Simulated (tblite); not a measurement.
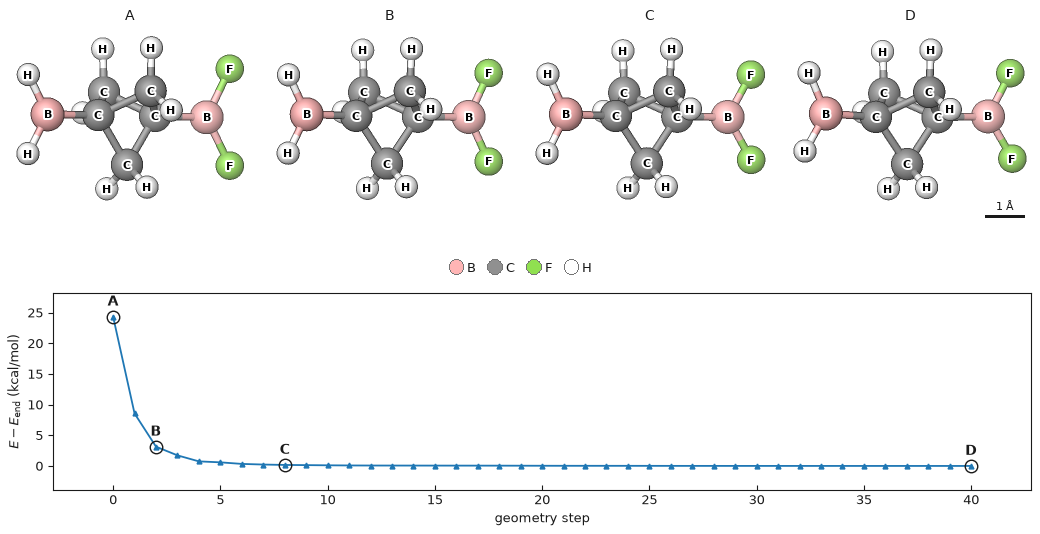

Frames of a relaxation of C₅H₈B₂F₂, marked on the history of the run. A ball-and-stick model, seen at a tilt.

Method: GFN2-xTB geometry optimisation, gas phase (tblite 0.8.0). 

### What happens along the run?

Over 40 geometry steps the energy falls by 24.3 kcal/mol. The largest move after the best rigid fit is that of an F atom, 0.20 Å. By element the largest moves are F 0.20 Å, H 0.11 Å, C 0.09 Å, B 0.06 Å. Among the contacts that change: B–F 1.454 → 1.320 Å, C–H 1.120 → 1.088 Å, B–C 1.593 → 1.564 Å, C–C 1.524 → 1.551 Å. Bond angles that change, for instance: C–C–C 69.3° → 76.3°, F–B–F 120.1° → 113.6°, B–C–C 124.7° → 131.2°. From step 0 to 2: an F atom moves most (0.12 Å), energy −21.2 kcal/mol. From step 2 to 8: an F atom moves most (0.09 Å), energy −2.98 kcal/mol. From step 8 to 40: an H atom moves most (0.09 Å), energy −0.16 kcal/mol.

Timing: the GFN2-xTB geometry optimisation behind this (17 atoms in its input) took 0.36 s (wall time) on one thread of Arm Neoverse N1, with a peak memory of 0.18 GiB. The host was shared with other jobs, which can slow a run.
